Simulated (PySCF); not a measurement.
**Run report: CH$_{6}$GeNOP, NMR shielding calculation**

CH$_{6}$GeNOP, SMILES O=C[NH][GeH2][PH2], computed with GIAO PBE0/pcseg-1 NMR shielding, non-relativistic, gas phase (PySCF 2.14.0).

Some settings of this run were made unusual or wrong on purpose. The geometry comes from this level: GFN2-xTB. Figures and captions count atoms from 1; the log counts them from 0 in places.

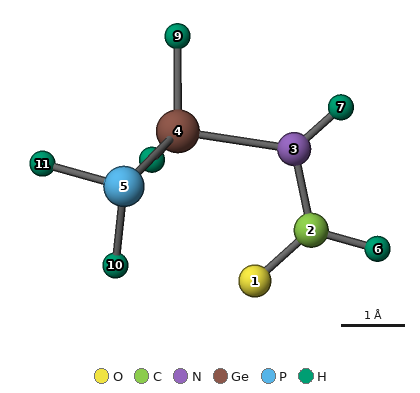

**Figure 1.** The input geometry (ball-and-stick view, seen at a tilt; atoms are numbered from 1 in the order of the input). Sticks mark near contacts.

Outcome

| quantity | value |
| --- | --- |
| outcome | converged |
| total energy | −2589.196725 hartree |
| HOMO | −7.57 eV |
| LUMO | −0.15 eV |
| dipole moment | 2.39 D |
| isotropic shielding, O | −73.0 ppm |
| isotropic shielding, C | 31.0 ppm |
| isotropic shielding, N | 146.6 ppm |
| isotropic shielding, Ge | 1537.0 ppm |
| isotropic shielding, P | 607.0 ppm |
| hardware | 1 CPU thread, shared host |
| wall time | 8 s |
| peak memory | 0.66 GiB |

What went wrong

Some settings of this run were drawn to be unusual or wrong. It converged; results that depend on the unusual settings are not reference values. Spin–orbit coupling is left out, which matters for the heavy atoms.

Input
```
{"job": {"kind": "nmr", "xc": "PBE0", "basis": "pcseg-1", "pop": false, "scf": {"conv": 0.001, "max_cycle": 59}}, "charge": 0, "multiplicity": 1}
O      1.069369    -1.015078    -1.065162
C      1.725496    -0.364230    -0.275328
N      1.158679     0.620813     0.413789
Ge    -0.671142     0.753865    -0.010400
P     -1.703242    -1.160647     0.725790
H      2.795780    -0.557408    -0.097816
H      1.698758     1.141000     1.085763
H     -0.668939     1.194778    -1.453798
H     -1.016603     1.982024     0.820356
H     -1.429076    -1.849044    -0.443769
H     -2.953655    -0.743400     0.274613
```

The first line tells a small driver script what to run in PySCF; the rest is the geometry in Å.

Launched with:
```bash
OMP_NUM_THREADS=1 python <driver script> task.json out
```

Output
```
final grid: 90608 points
cycle   1  E = -2589.0794409873  dE =  5.354e-03  |g| = 7.475e-01  |ddm| = 3.399e+00
cycle   2  E = -2588.6300862672  dE =  4.494e-01  |g| = 1.646e+00  |ddm| = 2.164e+00
cycle   3  E = -2589.1887504879  dE = -5.587e-01  |g| = 1.882e-01  |ddm| = 1.650e+00
cycle   4  E = -2589.1948675628  dE = -6.117e-03  |g| = 9.321e-02  |ddm| = 2.254e-01
cycle   5  E = -2589.1966781921  dE = -1.811e-03  |g| = 1.388e-02  |ddm| = 7.329e-02
cycle   6  E = -2589.1967246152  dE = -4.642e-05  |g| = 3.949e-03  |ddm| = 2.294e-02
converged SCF energy = -2589.1967246152

GIAO shielding tensors (ppm)
atom      isotropic    diamagn.    paramagn.     s11        s22        s33       span
  0 O      -73.045     402.023    -475.068   -326.530   -168.499    275.893    602.423
  1 C       30.996     247.417    -216.422    -48.355     28.165    113.177    161.532
  2 N      146.637     328.278    -181.640     49.324    163.019    227.568    178.243
  3 Ge    1537.020    2758.214   -1221.194   1374.488   1575.709   1660.863    286.375
  4 P      607.043     966.930    -359.887    553.255    621.602    646.271     93.017
  5 H       23.449      26.999      -3.550     20.081     22.146     28.121      8.041
  6 H       27.288      33.581      -6.292     21.985     26.023     33.857     11.872
  7 H       26.131      29.707      -3.576     19.345     20.983     38.066     18.721
  8 H       27.112      29.872      -2.760     20.483     22.204     38.648     18.165
  9 H       29.387      29.104       0.283     22.615     27.842     37.703     15.089
 10 H       30.453      28.860       1.592     24.859     27.041     39.458     14.599
```

Hardware: one thread of Arm Neoverse V1. The machine was shared with other jobs.
